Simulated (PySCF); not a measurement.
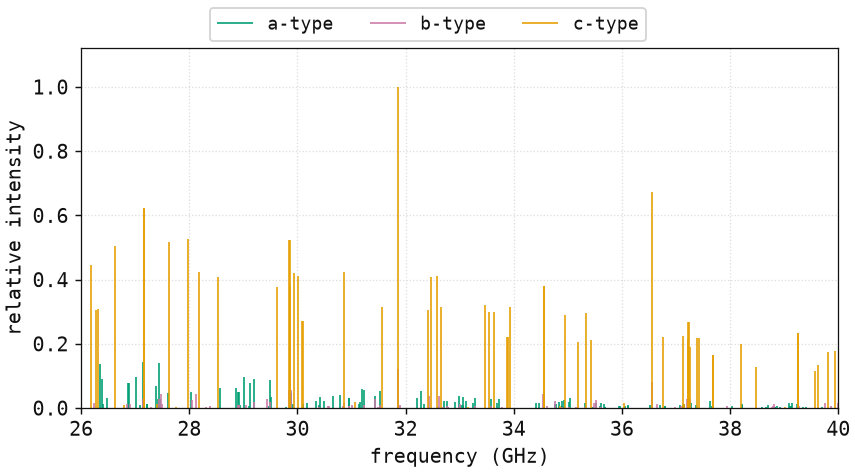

CH₇FP₂Si, SMILES FC[SiH](P)P. Simulated rotational absorption lines between 26 and 40 GHz at 2 K: rigid rotor with the equilibrium constants and dipole of one optimised conformer (PBE0-D3(BJ)/def2-SVP, PySCF 2.14.0), commonest isotopes; no centrifugal distortion, hyperfine structure, internal rotation or nuclear-spin weights; lines within 1 MHz of each other are summed. Lines of different type are drawn apart.

What are the rotational constants, and what kind of rotor is it?

Answer. Rotational constants A, B, C = 2.347, 1.596, 1.022 GHz; Ray's κ = −0.13, an asymmetric top midway between the limits.

Which dipole components drive the lines?

Answer.
|μa|, |μb|, |μc| = 0.71, 0.33, 0.92 D; c-type lines carry 80 % of the intensity in this range.

Caveats: coarse grid, loose stop and no frequency check, small forces are noise and the end may be a saddle.

The PBE0-D3(BJ)/def2-SVP geometry optimisation behind this (12 atoms in its input) took 41 s on one thread of Arm Neoverse V2, with a peak memory of 0.49 GiB. The host was shared with other jobs.
